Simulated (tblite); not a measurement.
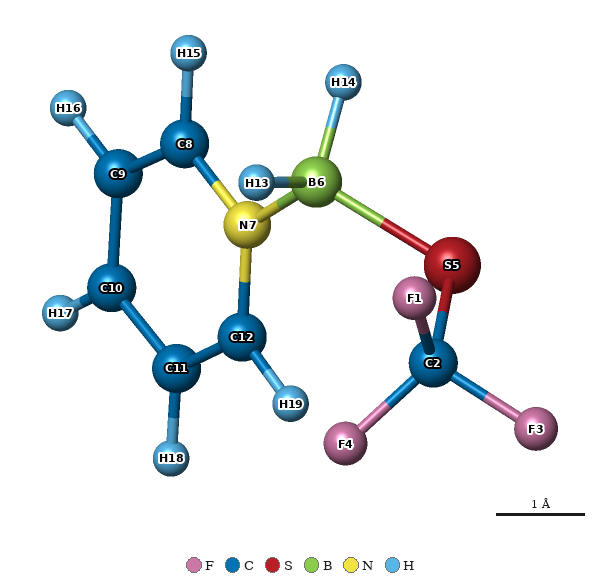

Fig. 1: The structure as given in the input (ball-and-stick view, seen at a tilt; atoms are numbered from 1 in the order of the input).

**Geometry relaxation, with input and output: C₆H₇BF₃NS**

C₆H₇BF₃NS, computed with GFN2-xTB geometry optimisation, gas phase (tblite 0.8.0).

It belongs to a series of runs on one base structure; here: H on B replaced by SCF3.

The input:
```
{"job": {"kind": "relax", "xc": "GFN2-xTB", "basis": "xTB"}, "charge": 0, "multiplicity": 1}
F      4.004400     1.193300     0.958700
C      3.500100     0.103000     0.227400
F      4.555600    -0.447700    -0.527600
F      3.071500    -0.911100     1.061700
S      2.235900     0.683700    -0.883700
B      0.734900     1.315600     0.029800
N     -0.436900     0.379700     0.079900
C     -1.673200     0.947700     0.141500
C     -2.821900     0.178000     0.185100
C     -2.764000    -1.204000     0.182500
C     -1.486800    -1.753100     0.120800
C     -0.353700    -0.970500     0.078400
H      1.093600     1.610400     1.159800
H      0.359200     2.324200    -0.518700
H     -1.742000     2.038300     0.144700
H     -3.807600     0.642800     0.237000
H     -3.650900    -1.826400     0.216900
H     -1.447800    -2.845300     0.118700
H      0.620000    -1.449400     0.040000
```

The first line tells a small driver script what to run in tblite; the rest is the geometry in Å.

Machine: 1 CPU thread, shared host.

Command:
```bash
OMP_NUM_THREADS=1 python <driver script> task.json out
```

Output:
```
step      E/eV     max force
  0   -1034.90752    2.353
  1   -1035.20435    1.449
  2   -1035.33953    1.160
  3   -1035.37790    0.601
  4   -1035.41252    0.272
  5   -1035.41876    0.252
  6   -1035.42924    0.206
  7   -1035.43583    0.226
  8   -1035.44385    0.330
  9   -1035.45032    0.286
 10   -1035.45633    0.184
 11   -1035.46287    0.318
 12   -1035.47206    0.388
 13   -1035.48244    0.322
 14   -1035.49097    0.225
 15   -1035.49722    0.207
 16   -1035.50165    0.198
 17   -1035.50412    0.146
 18   -1035.50537    0.080
 19   -1035.50598    0.060
 20   -1035.50653    0.097
 21   -1035.50724    0.114
 22   -1035.50789    0.083
 23   -1035.50826    0.046
 24   -1035.50847    0.041
 25   -1035.50868    0.049
 26   -1035.50898    0.062
 27   -1035.50937    0.065
 28   -1035.50979    0.056
 29   -1035.51018    0.049
 30   -1035.51051    0.046
 31   -1035.51079    0.045
 32   -1035.51101    0.043
 33   -1035.51120    0.043
 34   -1035.51136    0.032
 35   -1035.51147    0.021
 36   -1035.51154    0.022
 37   -1035.51161    0.024
 38   -1035.51170    0.027
 39   -1035.51182    0.030
 40   -1035.51192    0.025
 41   -1035.51199    0.019
 42   -1035.51206    0.021
 43   -1035.51216    0.028
 44   -1035.51233    0.038
 45   -1035.51255    0.044
 46   -1035.51275    0.035
 47   -1035.51288    0.023
 48   -1035.51299    0.031
 49   -1035.51309    0.029
 50   -1035.51319    0.020
 51   -1035.51325    0.017
 52   -1035.51330    0.018
 53   -1035.51334    0.023
 54   -1035.51339    0.018
 55   -1035.51343    0.013
 56   -1035.51346    0.013
 57   -1035.51348    0.011
 58   -1035.51349    0.008
```

Trajectory as extended XYZ (Å, eV, eV/Å), 12 of the 59 frames kept, from step=0 to step=58:
```
19
Properties=species:S:1:pos:R:3:forces:R:3 step=0 energy=-1034.90752
F     4.0044    1.1933    0.9587   -0.3860  -2.1680  -0.5640
C     3.5001    0.1030    0.2274    0.9510   0.0210   0.0270
F     4.5556   -0.4477   -0.5276   -1.4950   0.9600   1.5420
F     3.0715   -0.9111    1.0617    0.8080   1.3510  -0.4800
S     2.2359    0.6837   -0.8837    0.2860  -0.5310  -1.3380
B     0.7349    1.3156    0.0298    0.4190   1.7230   1.2120
N    -0.4369    0.3797    0.0799   -1.4690  -0.8200   0.0570
C    -1.6732    0.9477    0.1415    0.4610  -0.6320  -0.0710
C    -2.8219    0.1780    0.1851   -0.6620   0.4630   0.1560
C    -2.7640   -1.2040    0.1825    0.6200   0.0910  -0.0880
C    -1.4868   -1.7531    0.1208   -0.5820  -0.9960   0.0850
C    -0.3537   -0.9705    0.0784   -0.2120   0.6890  -0.0100
H     1.0936    1.6104    1.1598   -0.2630  -0.3340  -0.3940
H     0.3592    2.3242   -0.5187    0.3070  -0.3680  -0.0170
H    -1.7420    2.0383    0.1447    0.2360  -0.5320  -0.0140
H    -3.8076    0.6428    0.2370    0.4200   0.1120  -0.0380
H    -3.6509   -1.8264    0.2169    0.2050   0.1770  -0.0170
H    -1.4478   -2.8453    0.1187    0.4320   0.4020  -0.0220
H     0.6200   -1.4494    0.0400   -0.0750   0.3920  -0.0270
19
Properties=species:S:1:pos:R:3:forces:R:3 step=5 energy=-1035.41876
F     3.9981    1.0934    0.9623   -0.1550   0.0750  -0.0340
C     3.4899    0.1168    0.1974    0.1820  -0.0640   0.0750
F     4.5264   -0.4120   -0.4661   -0.0680   0.0480  -0.0310
F     3.0993   -0.8442    1.0642   -0.2450   0.0490  -0.0360
S     2.2222    0.6462   -0.9686   -0.1150  -0.1470  -0.0110
B     0.7536    1.3708    0.0648    0.0210  -0.0650   0.0210
N    -0.4692    0.3646    0.0864   -0.0070   0.0150   0.0070
C    -1.6811    0.9216    0.1405   -0.0360  -0.0270   0.0340
C    -2.8436    0.1810    0.1929    0.0570   0.0560  -0.0060
C    -2.7517   -1.1995    0.1796   -0.0760  -0.0750   0.0190
C    -1.4977   -1.7775    0.1242    0.1170  -0.0200  -0.0060
C    -0.3762   -0.9650    0.0794   -0.0090   0.0510   0.0220
H     1.0902    1.5888    1.1781    0.0270  -0.1360  -0.0320
H     0.3801    2.3220   -0.5305    0.1090   0.0320   0.0070
H    -1.7160    1.9983    0.1436    0.0590   0.0570   0.0010
H    -3.8024    0.6693    0.2359    0.0000   0.0730   0.0010
H    -3.6360   -1.8110    0.2152   -0.1020  -0.0660  -0.0050
H    -1.4056   -2.8518    0.1167    0.1530   0.0200  -0.0090
H     0.6098   -1.4025    0.0372    0.0910   0.1240  -0.0180
19
Properties=species:S:1:pos:R:3:forces:R:3 step=11 energy=-1035.46287
F     3.9344    1.1153    0.9487   -0.1370   0.0120  -0.0310
C     3.4583    0.1183    0.1914    0.0410  -0.0750   0.0170
F     4.5128   -0.4040   -0.4479   -0.0760  -0.0160   0.1180
F     3.0240   -0.8257    1.0542    0.0680  -0.0430   0.1110
S     2.1884    0.5682   -0.9864   -0.1670   0.0840  -0.2570
B     0.7607    1.3531    0.0633    0.0490  -0.1230  -0.0120
N    -0.4759    0.3773    0.0908    0.0880   0.0510  -0.0360
C    -1.6866    0.9274    0.1497    0.0390   0.0490  -0.0200
C    -2.8422    0.1750    0.1972    0.0360   0.0380   0.0060
C    -2.7521   -1.2111    0.1831    0.1430   0.0590  -0.0040
C    -1.4833   -1.7730    0.1281    0.0840   0.0340  -0.0030
C    -0.3707   -0.9482    0.0848    0.0220   0.0400  -0.0140
H     1.1135    1.5190    1.1752    0.0890  -0.0360   0.0700
H     0.4374    2.3275   -0.5151   -0.0210   0.0830   0.0100
H    -1.6993    2.0072    0.1473   -0.1040  -0.0300   0.0200
H    -3.7885    0.6869    0.2353   -0.0980  -0.0630   0.0110
H    -3.6428   -1.8228    0.2110    0.1000   0.0120  -0.0050
H    -1.3339   -2.8402    0.1125   -0.0720  -0.0250   0.0120
H     0.6361   -1.3410    0.0300   -0.0830  -0.0520   0.0070
19
Properties=species:S:1:pos:R:3:forces:R:3 step=16 energy=-1035.50165
F     3.8029    1.1521    0.9070   -0.0750  -0.0420  -0.0100
C     3.3922    0.1037    0.1828   -0.0960  -0.0010  -0.0780
F     4.4791   -0.4136   -0.3893    0.0620  -0.0270  -0.0480
F     2.9689   -0.8236    1.0725   -0.0500   0.0790   0.0180
S     2.1391    0.5042   -1.0538    0.1480  -0.0400   0.1260
B     0.7859    1.3300    0.0558    0.0240   0.1140  -0.0050
N    -0.4683    0.4049    0.0826   -0.0300   0.0000   0.0140
C    -1.6816    0.9489    0.1513   -0.0130  -0.0170  -0.0080
C    -2.8274    0.1818    0.2030   -0.0360  -0.0170  -0.0200
C    -2.7145   -1.2008    0.1849   -0.0400  -0.0330  -0.0110
C    -1.4459   -1.7570    0.1315   -0.0460  -0.0130  -0.0190
C    -0.3513   -0.9186    0.0828    0.0300  -0.0470  -0.0150
H     1.1747    1.4252    1.1694    0.0700   0.0010  -0.0390
H     0.4939    2.3443   -0.4706   -0.0340   0.0810   0.0470
H    -1.7270    2.0262    0.1594    0.0420   0.0280  -0.0130
H    -3.7924    0.6625    0.2398    0.0200  -0.0150   0.0210
H    -3.5940   -1.8251    0.2048    0.0000  -0.0110   0.0160
H    -1.2946   -2.8238    0.1141   -0.0410  -0.0120   0.0220
H     0.6507   -1.3120    0.0252    0.0640  -0.0310   0.0020
19
Properties=species:S:1:pos:R:3:forces:R:3 step=21 energy=-1035.50724
F     3.7815    1.1527    0.9011    0.0220   0.0220   0.0150
C     3.3815    0.1005    0.1776    0.0430  -0.0030   0.0520
F     4.4765   -0.4179   -0.3836   -0.0100  -0.0130   0.0040
F     2.9550   -0.8162    1.0768   -0.0390  -0.0070   0.0010
S     2.1442    0.4980   -1.0553   -0.0780   0.0490  -0.0680
B     0.7901    1.3388    0.0541    0.0130   0.0110   0.0040
N    -0.4662    0.4053    0.0820    0.0190  -0.0040  -0.0170
C    -1.6809    0.9480    0.1489    0.0120  -0.0140  -0.0040
C    -2.8273    0.1799    0.2003    0.0100   0.0040  -0.0070
C    -2.7140   -1.2024    0.1820   -0.0030   0.0000   0.0050
C    -1.4448   -1.7566    0.1286    0.0120  -0.0110  -0.0060
C    -0.3470   -0.9201    0.0799   -0.0050   0.0120   0.0040
H     1.1960    1.4188    1.1628    0.0140   0.0140  -0.0270
H     0.4943    2.3628   -0.4563    0.0060  -0.0160   0.0350
H    -1.7224    2.0267    0.1580    0.0160  -0.0160  -0.0100
H    -3.7922    0.6578    0.2444   -0.0060   0.0150   0.0060
H    -3.5910   -1.8293    0.2079   -0.0150  -0.0090   0.0070
H    -1.3001   -2.8241    0.1186   -0.0040  -0.0220   0.0040
H     0.6570   -1.3137    0.0254   -0.0080  -0.0100   0.0020
19
Properties=species:S:1:pos:R:3:forces:R:3 step=26 energy=-1035.50898
F     3.7823    1.1542    0.9024    0.0020  -0.0170  -0.0050
C     3.3777    0.1030    0.1795   -0.0250   0.0110  -0.0300
F     4.4706   -0.4233   -0.3786   -0.0320  -0.0010   0.0090
F     2.9396   -0.8114    1.0755   -0.0210   0.0220  -0.0100
S     2.1395    0.5087   -1.0621    0.0600   0.0100   0.0110
B     0.7933    1.3421    0.0529   -0.0210  -0.0340   0.0030
N    -0.4626    0.4031    0.0790    0.0060  -0.0120   0.0120
C    -1.6776    0.9445    0.1456    0.0050   0.0080  -0.0060
C    -2.8257    0.1786    0.1982    0.0100  -0.0020   0.0100
C    -2.7145   -1.2044    0.1820    0.0120   0.0070   0.0010
C    -1.4449   -1.7591    0.1268    0.0010   0.0030   0.0120
C    -0.3458   -0.9228    0.0787    0.0010  -0.0130  -0.0060
H     1.2091    1.4221    1.1557   -0.0010  -0.0130   0.0340
H     0.4928    2.3695   -0.4424   -0.0160   0.0180  -0.0190
H    -1.7155    2.0229    0.1536   -0.0060  -0.0010  -0.0080
H    -3.7895    0.6598    0.2474    0.0120   0.0000  -0.0060
H    -3.5924   -1.8314    0.2115    0.0080   0.0100   0.0030
H    -1.3036   -2.8280    0.1213    0.0090   0.0110  -0.0040
H     0.6574   -1.3187    0.0262   -0.0060  -0.0080   0.0000
19
Properties=species:S:1:pos:R:3:forces:R:3 step=32 energy=-1035.51101
F     3.7842    1.1527    0.9036    0.0060  -0.0020  -0.0090
C     3.3643    0.1106    0.1759   -0.0060  -0.0020  -0.0040
F     4.4508   -0.4376   -0.3716    0.0090  -0.0250   0.0120
F     2.8981   -0.7928    1.0693    0.0000  -0.0010  -0.0050
S     2.1489    0.5359   -1.0750   -0.0340   0.0180   0.0200
B     0.7946    1.3401    0.0554    0.0270   0.0280  -0.0090
N    -0.4549    0.3972    0.0777   -0.0020   0.0090  -0.0090
C    -1.6689    0.9416    0.1406   -0.0030  -0.0030   0.0100
C    -2.8178    0.1785    0.1994   -0.0060  -0.0050  -0.0070
C    -2.7100   -1.2045    0.1863   -0.0010  -0.0060   0.0050
C    -1.4422   -1.7625    0.1296    0.0060   0.0040  -0.0080
C    -0.3416   -0.9290    0.0773    0.0120   0.0080   0.0100
H     1.2183    1.4134    1.1580   -0.0320  -0.0170  -0.0100
H     0.4859    2.3723   -0.4291   -0.0030  -0.0090   0.0040
H    -1.7091    2.0198    0.1424    0.0170   0.0010  -0.0020
H    -3.7793    0.6639    0.2470   -0.0010  -0.0080  -0.0040
H    -3.5896   -1.8281    0.2183    0.0000  -0.0020   0.0070
H    -1.2998   -2.8310    0.1220   -0.0090   0.0010   0.0020
H     0.6585   -1.3314    0.0261    0.0210   0.0100  -0.0060
19
Properties=species:S:1:pos:R:3:forces:R:3 step=37 energy=-1035.51161
F     3.7856    1.1515    0.9008    0.0070   0.0010  -0.0010
C     3.3596    0.1113    0.1741    0.0080  -0.0090   0.0120
F     4.4443   -0.4476   -0.3666   -0.0040  -0.0110  -0.0140
F     2.8847   -0.7876    1.0670   -0.0070  -0.0050   0.0120
S     2.1476    0.5464   -1.0766    0.0090  -0.0060  -0.0150
B     0.7963    1.3430    0.0550   -0.0220   0.0010   0.0090
N    -0.4525    0.3970    0.0761   -0.0050   0.0000  -0.0070
C    -1.6665    0.9406    0.1403   -0.0020   0.0030  -0.0100
C    -2.8156    0.1778    0.1991    0.0000   0.0050   0.0010
C    -2.7074   -1.2050    0.1881    0.0050   0.0040   0.0010
C    -1.4392   -1.7620    0.1297    0.0020  -0.0050   0.0050
C    -0.3377   -0.9291    0.0776   -0.0020   0.0010  -0.0110
H     1.2136    1.4060    1.1598   -0.0050   0.0120   0.0030
H     0.4828    2.3749   -0.4256    0.0030   0.0070   0.0090
H    -1.7037    2.0188    0.1389   -0.0020   0.0040   0.0040
H    -3.7772    0.6627    0.2457   -0.0050  -0.0020   0.0000
H    -3.5876   -1.8281    0.2223    0.0120  -0.0050   0.0030
H    -1.2999   -2.8307    0.1227    0.0080  -0.0060   0.0020
H     0.6631   -1.3306    0.0246    0.0010   0.0110  -0.0020
19
Properties=species:S:1:pos:R:3:forces:R:3 step=42 energy=-1035.51206
F     3.7912    1.1477    0.8977    0.0090  -0.0150   0.0020
C     3.3574    0.1082    0.1745   -0.0080   0.0010  -0.0080
F     4.4372   -0.4606   -0.3666   -0.0150  -0.0040   0.0020
F     2.8752   -0.7850    1.0694    0.0050   0.0060   0.0010
S     2.1486    0.5526   -1.0777   -0.0030  -0.0010   0.0190
B     0.7925    1.3454    0.0562    0.0170  -0.0030  -0.0050
N    -0.4533    0.3976    0.0712    0.0050   0.0080   0.0030
C    -1.6669    0.9416    0.1363   -0.0020   0.0000   0.0020
C    -2.8150    0.1778    0.1984    0.0010  -0.0090  -0.0050
C    -2.7033   -1.2050    0.1901   -0.0010  -0.0070  -0.0040
C    -1.4353   -1.7627    0.1307    0.0030   0.0100  -0.0070
C    -0.3353   -0.9281    0.0737    0.0000   0.0080   0.0000
H     1.2057    1.4063    1.1624    0.0100   0.0020   0.0050
H     0.4811    2.3800   -0.4192   -0.0010   0.0050  -0.0050
H    -1.7008    2.0201    0.1379   -0.0200  -0.0040  -0.0060
H    -3.7780    0.6605    0.2446    0.0040  -0.0050   0.0030
H    -3.5813   -1.8304    0.2271   -0.0070  -0.0040   0.0050
H    -1.2969   -2.8320    0.1247    0.0110   0.0140   0.0060
H     0.6675   -1.3248    0.0218   -0.0070  -0.0030  -0.0090
19
Properties=species:S:1:pos:R:3:forces:R:3 step=47 energy=-1035.51288
F     3.8090    1.1331    0.8941    0.0070   0.0030  -0.0050
C     3.3494    0.1015    0.1758    0.0040  -0.0040   0.0080
F     4.4132   -0.4926   -0.3694    0.0030  -0.0080   0.0090
F     2.8537   -0.7768    1.0778   -0.0010  -0.0120  -0.0030
S     2.1477    0.5651   -1.0743   -0.0020   0.0140  -0.0040
B     0.7927    1.3538    0.0593   -0.0160   0.0140   0.0090
N    -0.4524    0.4051    0.0628   -0.0070  -0.0020   0.0170
C    -1.6685    0.9426    0.1289   -0.0080   0.0020  -0.0010
C    -2.8128    0.1731    0.1939   -0.0090   0.0040   0.0080
C    -2.6967   -1.2090    0.1917    0.0000   0.0010   0.0060
C    -1.4261   -1.7591    0.1285    0.0010  -0.0090   0.0090
C    -0.3306   -0.9199    0.0645    0.0040  -0.0050   0.0040
H     1.1988    1.4084    1.1690    0.0190  -0.0050  -0.0060
H     0.4795    2.3916   -0.4076    0.0100   0.0080  -0.0170
H    -1.7103    2.0205    0.1310   -0.0090   0.0070  -0.0070
H    -3.7767    0.6522    0.2446   -0.0160   0.0040  -0.0040
H    -3.5715   -1.8384    0.2408   -0.0020   0.0000  -0.0060
H    -1.2802   -2.8267    0.1327    0.0080  -0.0130  -0.0120
H     0.6719   -1.3154    0.0094    0.0110   0.0000  -0.0060
19
Properties=species:S:1:pos:R:3:forces:R:3 step=53 energy=-1035.51334
F     3.8199    1.1255    0.8916   -0.0010  -0.0130   0.0010
C     3.3473    0.0967    0.1775    0.0000  -0.0010  -0.0080
F     4.4036   -0.5103   -0.3692   -0.0060   0.0020   0.0080
F     2.8450   -0.7760    1.0815    0.0000   0.0070  -0.0060
S     2.1475    0.5735   -1.0716    0.0090  -0.0030   0.0010
B     0.7902    1.3609    0.0621    0.0070  -0.0180  -0.0120
N    -0.4545    0.4094    0.0629    0.0050   0.0020   0.0080
C    -1.6725    0.9435    0.1273    0.0010   0.0030   0.0010
C    -2.8146    0.1707    0.1939    0.0040  -0.0030   0.0070
C    -2.6934   -1.2112    0.1949    0.0020  -0.0020   0.0010
C    -1.4212   -1.7585    0.1294    0.0030   0.0040   0.0040
C    -0.3284   -0.9157    0.0630   -0.0010   0.0030   0.0010
H     1.2009    1.4101    1.1700    0.0000   0.0090   0.0030
H     0.4814    2.3988   -0.4073   -0.0070   0.0060   0.0010
H    -1.7188    2.0214    0.1255    0.0000   0.0010  -0.0010
H    -3.7802    0.6475    0.2429   -0.0040  -0.0070  -0.0040
H    -3.5668   -1.8423    0.2451   -0.0020  -0.0070  -0.0030
H    -1.2703   -2.8259    0.1321   -0.0060   0.0050  -0.0090
H     0.6752   -1.3087    0.0015   -0.0040   0.0100   0.0050
19
Properties=species:S:1:pos:R:3:forces:R:3 step=58 energy=-1035.51349
F     3.8252    1.1201    0.8914    0.0010   0.0020   0.0020
C     3.3460    0.0946    0.1772   -0.0020   0.0000   0.0020
F     4.3985   -0.5197   -0.3680    0.0020  -0.0030  -0.0020
F     2.8379   -0.7738    1.0818   -0.0050  -0.0040   0.0000
S     2.1497    0.5782   -1.0722   -0.0030  -0.0020  -0.0020
B     0.7906    1.3625    0.0614   -0.0010   0.0080   0.0020
N    -0.4546    0.4116    0.0640   -0.0020   0.0000  -0.0020
C    -1.6735    0.9440    0.1275    0.0000   0.0000   0.0030
C    -2.8145    0.1693    0.1955   -0.0010   0.0010  -0.0030
C    -2.6918   -1.2125    0.1972    0.0000   0.0010  -0.0020
C    -1.4189   -1.7576    0.1307    0.0000   0.0000  -0.0060
C    -0.3274   -0.9133    0.0635    0.0020   0.0000   0.0030
H     1.2014    1.4132    1.1697    0.0000   0.0040  -0.0030
H     0.4802    2.4014   -0.4056   -0.0020  -0.0040  -0.0040
H    -1.7216    2.0219    0.1223   -0.0010   0.0000   0.0040
H    -3.7817    0.6434    0.2411    0.0020   0.0000   0.0030
H    -3.5643   -1.8453    0.2466    0.0040   0.0010   0.0000
H    -1.2677   -2.8249    0.1292    0.0020   0.0000  -0.0010
H     0.6766   -1.3039   -0.0001    0.0030  -0.0020   0.0070
```

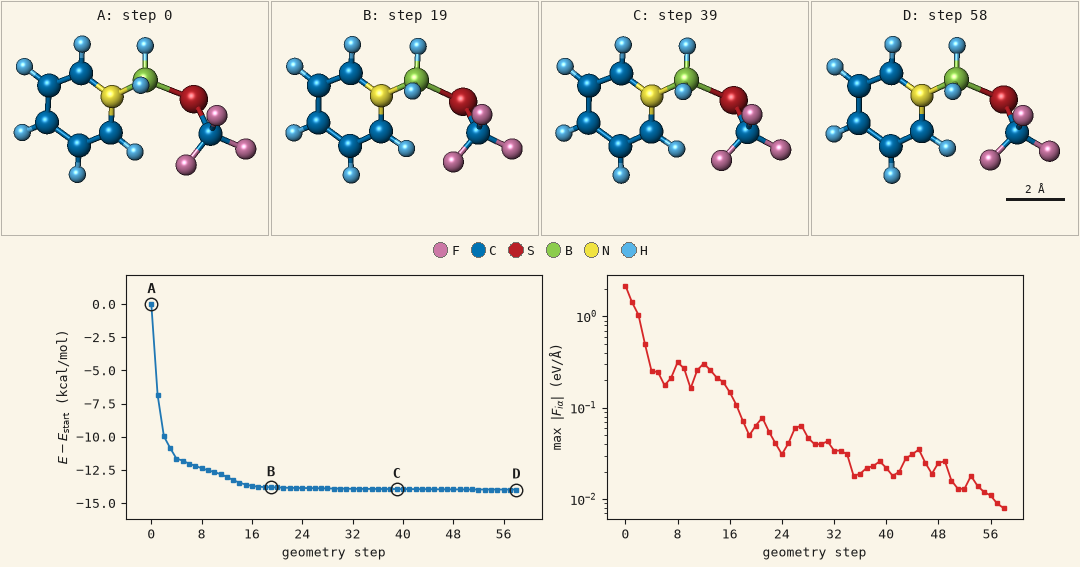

Fig. 2: Frames of the relaxation (ball-and-stick view, seen at a tilt) above the curves, on which the letters mark them (steps are counted from 0).

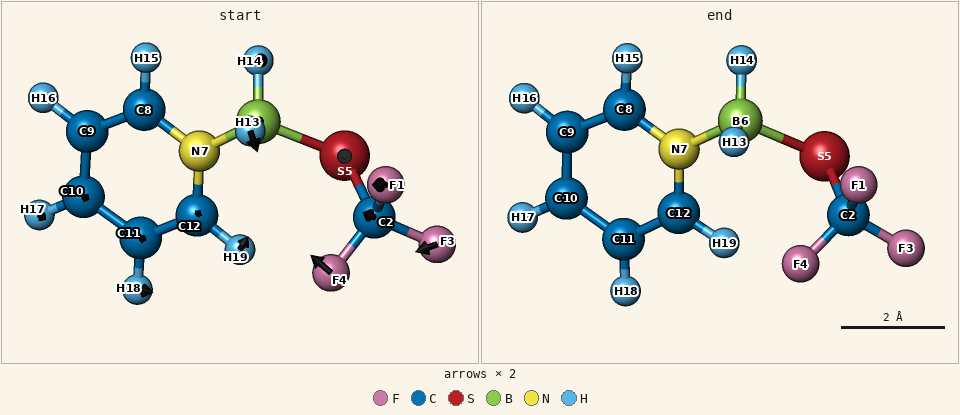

Fig. 3: Before (left) and after (right) the relaxation, at one scale (ball-and-stick view, seen at a tilt). The black arrows give the displacements, magnified 2 times. The energy falls by 14.0 kcal/mol in 58 geometry steps. Largest force component: 2.2 eV/Å at the start, 0.008 eV/Å at the end. The atom that moves furthest after the best rigid fit is F4 (0.27 Å). Largest moves by element: F 0.27 Å, S 0.23 Å, H 0.23 Å, C 0.16 Å, B 0.08 Å, N 0.04 Å. Among the contacts that change: C2–F3 1.410 → 1.335 Å, S5–B6 1.867 → 1.936 Å, B6–N7 1.501 → 1.567 Å, B6–H13 1.222 → 1.183 Å. Among the angles that change: C2–S5–B6 112.1° → 99.8°, S5–B6–N7 115.7° → 108.2°, H13–B6–H14 108.0° → 115.1°. (Atoms are counted from 1 in the order of the input.)

Summary:

```json
{"quantity": "outcome", "value": "converged"}
{"quantity": "total energy", "value": "−1035.5135 eV"}
{"quantity": "peak memory", "value": "0.18 GiB"}
```

Time and hardware: the GFN2-xTB geometry optimisation behind this (19 atoms in its input) took 0.43 s on one thread of Arm Neoverse V2. The machine was shared, so the time is rough.
